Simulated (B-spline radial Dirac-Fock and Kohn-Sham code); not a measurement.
Mendelevium (Z = 101). Computed with a B-spline radial code: a Dirac–Hartree–Slater potential of the neutral atom, no hole, surface-current nucleus.

What should this plot look like? Total internal conversion coefficients against transition energy, at the marked points and joined by straight lines (also across edges). The total sums all shells and leaves out internal pair formation.

M1 goes from 1830 at 11.5 keV to 0.0134 at 1950 keV; M2 goes from 1.31 × 10⁶ at 11.5 keV to 0.0320 at 1950 keV; M3 goes from 1.25 × 10⁹ at 11.5 keV to 0.0498 at 1950 keV; M4 goes from 5.48 × 10¹¹ at 11.5 keV to 0.0729 at 1950 keV.

The result:

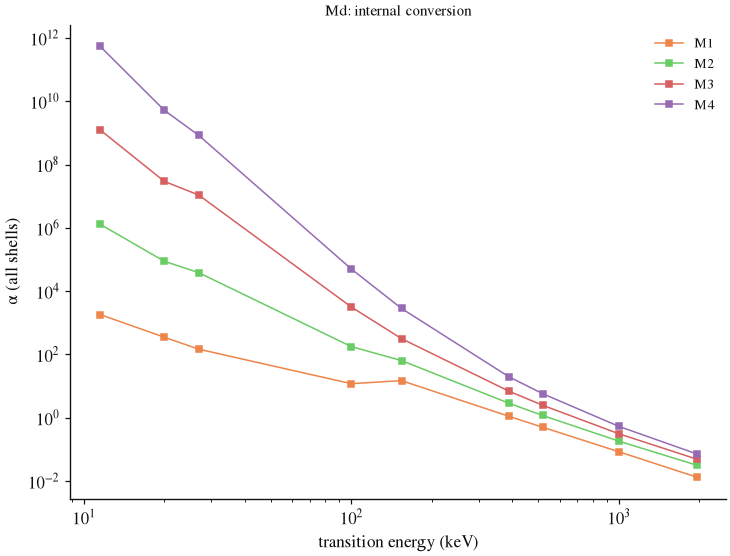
